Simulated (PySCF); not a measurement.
**Run report: H2, geometry relaxation**

The run: geometry relaxation of H2. Method and program: RKS PBE0-D4/def2-TZVP, density fitting (PySCF 2.14.0).

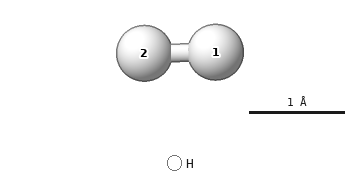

Figure 1. The input geometry (ball-and-stick view, seen at a tilt; atoms are numbered from 1 in the order of the input). Bond lengths as drawn: H–H 0.75 Å.

Input:
```python
import json, numpy as np
from pyscf import gto, scf, dft, mp, cc
EV, BOHR = 27.211386245988, 0.529177210903
mol = gto.M(atom="""
H 0.500988 -2.992223 -0.868371
H 0.532875 -2.264876 -1.046992
""", basis="def2-tzvp", charge=0, spin=0, max_memory=8670, verbose=0)
def mean_field(mol, dm=None):
    mf = dft.RKS(mol, xc="pbe0").density_fit()
    mf.conv_tol = 1e-9; mf.grids.level = 4
    mf.kernel(dm0=dm)
    if not mf.converged: mf = mf.newton().run(mf.mo_coeff, mf.mo_occ)
    assert mf.converged
    return mf
def d4(mol):
    from pyscf.dispersion.dftd4 import DFTD4Dispersion
    real = gto.M(atom=[(mol.atom_pure_symbol(i), mol.atom_coord(i)) for i in range(2)], unit='B', charge=mol.charge, spin=None, basis='def2-svp', verbose=0)
    r = DFTD4Dispersion(real, xc="pbe0", atm=True).get_dispersion(grad=True); return r["energy"], r["gradient"]
def energy_and_gradient(mol, dm=None):
    mf = mean_field(mol, dm); e, g = d4(mol)
    return mf, (mf.e_tot + e) * EV, (mf.nuc_grad_method().kernel()[:2] + g) * EV / BOHR
out = {}
# rational-function steps on a BFGS-updated Hessian; the first Hessian (eV/A^2) comes from GFN2-xTB
H = np.load("h0.npy"); x = mol.atom_coords(unit="A").ravel(); dm = old = None; trust = 0.2; steps = []
for it in range(90):
    mol.set_geom_(x.reshape(-1, 3), unit="A"); mf, e, g = energy_and_gradient(mol, dm); g = g.ravel(); dm = mf.make_rdm1()
    print(f"relax step {it + 1}: E = {e:.6f} eV, largest force component {abs(g).max():.4f} eV/A", flush=True); steps.append([e, x.reshape(-1, 3).tolist(), (-g).reshape(-1, 3).tolist()])
    if abs(g).max() < 0.008: out['converged'] = True; break
    if old is not None:
        s, z = x - old[0], g - old[1]
        if s @ z > 1e-8: H = H + np.outer(z, z) / (s @ z) - np.outer(H @ s, H @ s) / (s @ H @ s)
        trust = max(0.03, trust / 2) if e > old[2] + 1e-4 else min(0.35, trust * 1.3)
    w, V = np.linalg.eigh(H); w = np.maximum(abs(w), 0.08); f = V.T @ g; M = np.diag(np.append(w, 0.0)); M[-1, :-1] = M[:-1, -1] = f
    dx = V @ (-f / (w - np.linalg.eigvalsh(M)[0])); big = np.linalg.norm(dx.reshape(-1, 3), axis=1).max(); dx *= min(1, trust / big)
    old = (x, g, e); x = x + dx
out.update(energy=e, forces=steps[-1][2], positions=steps[-1][1], steps=steps)
out['s2'] = mf.spin_square()[0]; out['nelec'] = mol.nelec
print(f"Total energy {out['energy']:.6f} eV, <S^2> {out['s2']:.4f}")
json.dump(out, open("out.json", "w"), default=float)
```

Command:
```bash
OMP_NUM_THREADS=4 python run.py
```

What the program printed:
```
relax step 1: E = -31.790567 eV, largest force component 0.1247 eV/A
relax step 2: E = -31.790795 eV, largest force component 0.0173 eV/A
relax step 3: E = -31.790800 eV, largest force component 0.0002 eV/A
```

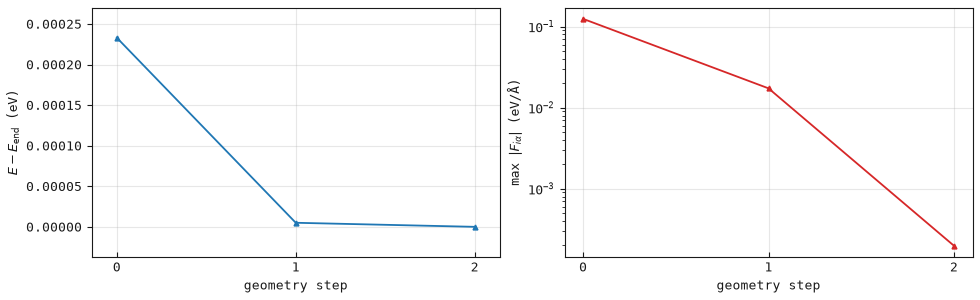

Figure 2. Progress of the relaxation, step by step (the first geometry is step 0 here and step 1 in the log). No atom moves by more than 0.005 Å after the best rigid fit. Over 2 geometry steps the energy falls by next to nothing (0.0 eV). Largest force component: 0.12 eV/Å at the start, 0.0002 eV/Å at the end.

```
Total energy -31.790800 eV, <S^2> 0.0000
```

Trajectory as extended XYZ (Å, eV, eV/Å), 3 frames, from step=1 to step=3:
```
2
Properties=species:S:1:pos:R:3:forces:R:3 step=1 energy=-31.79057
H     0.5010   -2.9922   -0.8684    0.0055   0.1247  -0.0306
H     0.5329   -2.2649   -1.0470   -0.0055  -0.1247   0.0306
2
Properties=species:S:1:pos:R:3:forces:R:3 step=2 energy=-31.79079
H     0.5011   -2.9902   -0.8689   -0.0008  -0.0173   0.0043
H     0.5328   -2.2669   -1.0465    0.0008   0.0173  -0.0043
2
Properties=species:S:1:pos:R:3:forces:R:3 step=3 energy=-31.79080
H     0.5011   -2.9905   -0.8688    0.0000   0.0002   0.0000
H     0.5328   -2.2666   -1.0466    0.0000  -0.0002   0.0000
```

Summary:

```tsv
quantity	value
outcome	converged
total energy	−31.7908 eV
largest force (length of the vector) at the end	under 0.001 eV/Å
hardware	4 threads of Intel Xeon @ 2.50GHz, 180 GiB of memory available, shared host
wall time	3.6 s (CPU time 6.2 s)
peak memory	0.17 GiB
```
